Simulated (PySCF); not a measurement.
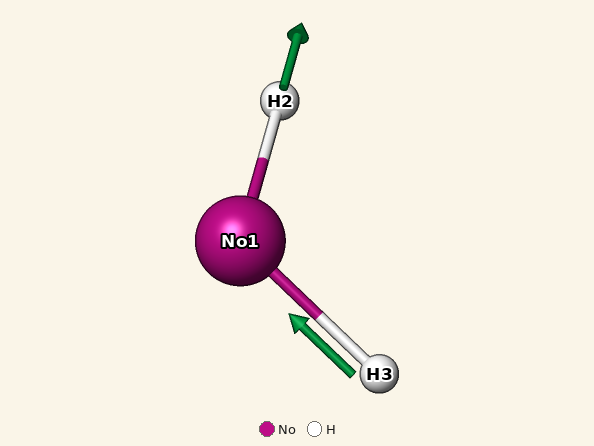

The arrows show one normal mode. The species is neutral and a spin singlet. Harmonic vibrations computed with RKS-based PBE0, No Stuttgart RSC 1997 with ECP60, H def2-TZVP; scalar-relativistic core potentials; density fitting (PySCF 2.14.0) at a stationary point of the same level.

**Describe the motion.**

Mostly out-of-phase stretching of 2 No–H bonds.

**At what wavenumber does it lie?**

1301 cm⁻¹, infrared intensity 759 km/mol; it is mode 2 of 3 counted from the lowest.

The PySCF run behind this (3 atoms in its input) took 29 s (wall time) on 2 threads of Intel Xeon 6975P-C (Granite Rapids). The host was shared with other jobs, which can slow a run.
